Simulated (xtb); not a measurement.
# C2H7AlBN (SMILES B[N]([AlH2])C=C) at GFN-FF

What is the energy change on altering one bond length of C2H7AlBN at GFN-FF? 

The calculation is run with xtb 6.7.1.

17 further runs of the same task are left out: 17 set aside as unsound or not needed.

### 1 The molecule

The species is C2H7AlBN (12 atoms), meant as a singlet with charge 0. As SMILES, `B[N]([AlH2])C=C`. The shape comes from GFN2-xTB, which is rough for such elements, and wasn't checked as a minimum. This is one conformer, not always the lowest.

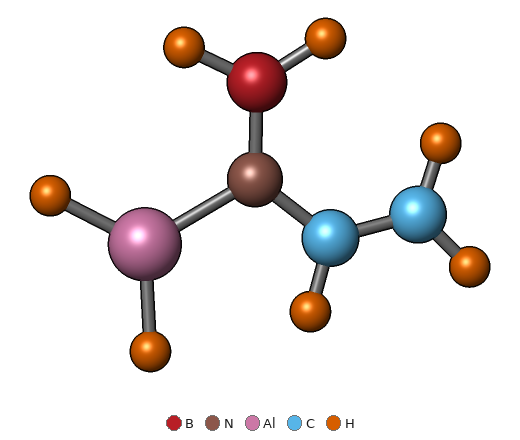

The structure, seen from a chosen angle (boron red, nitrogen brown, aluminium pink, carbon blue, hydrogen orange).

### 2 Energy and forces at GFN-FF

File coord:

```
$coord angs
    -0.7412800     1.3739000     0.5038200  B
    -0.1010500     0.1279500     0.3587100  N
     0.2655900    -0.9160600     1.8326200  Al
     0.3555500    -0.4588300    -0.8297300  C
     0.1932000    -0.0280000    -2.0724800  C
    -1.0450800     1.6565100     1.6089600  H
    -0.9513800     2.0932500    -0.3959100  H
     1.1262200    -2.1788700     1.6100700  H
    -0.2561400    -0.5754300     3.2350300  H
     0.9002000    -1.3937800    -0.6486300  H
     0.5921600    -0.5799900    -2.9046800  H
    -0.3380000     0.8793400    -2.2977800  H
$end
```

On the command line:

```console
$ xtb coord --grad --gff > run.log 2> xtb.err
```

Standard output:

```text
* xtb version 6.7.1
[...]
         ::                     SUMMARY                     ::
         :::::::::::::::::::::::::::::::::::::::::::::::::::::
         :: total energy              -1.574038079891 Eh    ::
         :: gradient norm              0.059566060222 Eh/a0 ::
         ::.................................................::
         :: bond energy               -1.628344405883 Eh    ::
         :: angle energy               0.003737247162 Eh    ::
         :: torsion energy             0.000231919792 Eh    ::
         :: repulsion energy           0.070225319221 Eh    ::
         :: electrostat energy        -0.014486782850 Eh    ::
         :: dispersion energy         -0.005329921378 Eh    ::
         :: HB energy                  0.000000000000 Eh    ::
         :: XB energy                  0.000000000000 Eh    ::
         :: bonded atm energy         -0.000071455955 Eh    ::
         :: external energy            0.000000000000 Eh    ::
         :: add. restraining           0.000000000000 Eh    ::
         :: total charge               0.000000000000 e     ::
[...]
molecular dipole:
                 x           y           z       tot (Debye)
 q only:        0.027      -0.069       0.092       0.300
           -------------------------------------------------
          | TOTAL ENERGY               -1.574038079891 Eh   |
          | GRADIENT NORM               0.059566060222 Eh/α |
           -------------------------------------------------
########################################################################
[WARNING] Runtime exception occurred
-1- gfnff_setup: Could not read topology file.
########################################################################
[...]
```

Standard error:

```text
normal termination of xtb
```

Wall time 0.031 s (1 thread of Intel Xeon Platinum 8259CL at 2.50GHz (Skylake/Cascade Lake), shared host).

### 3 The distorted shape, same level

File .CHRG:

```
0
```

File .UHF:

```
0
```

File start.xyz:

```xyz
12
C2H7AlBN
B     -0.79628     1.53050     0.28273
N     -0.15605     0.28455     0.13762
Al     0.26559    -0.91606     1.83262
C      0.30055    -0.30223    -1.05082
C      0.13820     0.12860    -2.29357
H     -1.10008     1.81311     1.38787
H     -1.00638     2.24985    -0.61700
H      1.12622    -2.17887     1.61007
H     -0.25614    -0.57543     3.23503
H      0.84520    -1.23718    -0.86972
H      0.53716    -0.42339    -3.12577
H     -0.39300     1.03594    -2.51887
```

On the command line:

```console
$ xtb start.xyz --gff --grad > out.txt
```

Standard output:

```text
* xtb version 6.7.1
[...]
         ::                     SUMMARY                     ::
         :::::::::::::::::::::::::::::::::::::::::::::::::::::
         :: total energy              -1.559709564554 Eh    ::
         :: gradient norm              0.094226871235 Eh/a0 ::
         ::.................................................::
         :: bond energy               -1.608790956953 Eh    ::
         :: angle energy               0.003681047545 Eh    ::
         :: torsion energy             0.000124505112 Eh    ::
         :: repulsion energy           0.064586351675 Eh    ::
         :: electrostat energy        -0.013925740295 Eh    ::
         :: dispersion energy         -0.005221406232 Eh    ::
         :: HB energy                  0.000000000000 Eh    ::
         :: XB energy                  0.000000000000 Eh    ::
         :: bonded atm energy         -0.000163365407 Eh    ::
         :: external energy            0.000000000000 Eh    ::
         :: add. restraining           0.000000000000 Eh    ::
         :: total charge              -0.000000000000 e     ::
[...]
molecular dipole:
                 x           y           z       tot (Debye)
 q only:        0.028      -0.069       0.092       0.301
           -------------------------------------------------
          | TOTAL ENERGY               -1.559709564554 Eh   |
          | GRADIENT NORM               0.094226871235 Eh/α |
           -------------------------------------------------
########################################################################
[WARNING] Runtime exception occurred
-1- gfnff_setup: Could not read topology file.
########################################################################
[...]
```

Standard error:

```text
normal termination of xtb
```

Run time: 0.031 s. Hardware: 1 thread of Intel Xeon Platinum 8259CL at 2.50GHz (Skylake/Cascade Lake), shared host.

### 4 Results

At GFN-FF:

```
                                                          quantity          value
                       first shape: steric energy (arbitrary zero)    -1.57404 Eh
                  first shape: dipole moment (from atomic charges)         0.30 D
                                    first shape: dispersion energy  -13.99 kJ/mol
                             first shape: largest force on an atom     1.911 eV/Å
                   distorted shape: steric energy (arbitrary zero)    -1.55971 Eh
              distorted shape: dipole moment (from atomic charges)         0.30 D
                                distorted shape: dispersion energy  -13.71 kJ/mol
                         distorted shape: largest force on an atom     3.204 eV/Å
energy change with the N2–Al3 bond stretched from 1.843 to 2.119 Å       0.390 eV
```

**Reading.** With the N2–Al3 bond stretched from 1.843 to 2.119 Å the energy rises by 0.39 eV (37.6 kJ/mol). The first shape isn't relaxed at this level, so the change isn't measured from a minimum. The largest force (first shape) is 1.91 eV/Å: the shape isn't a stationary point for this species at this level.
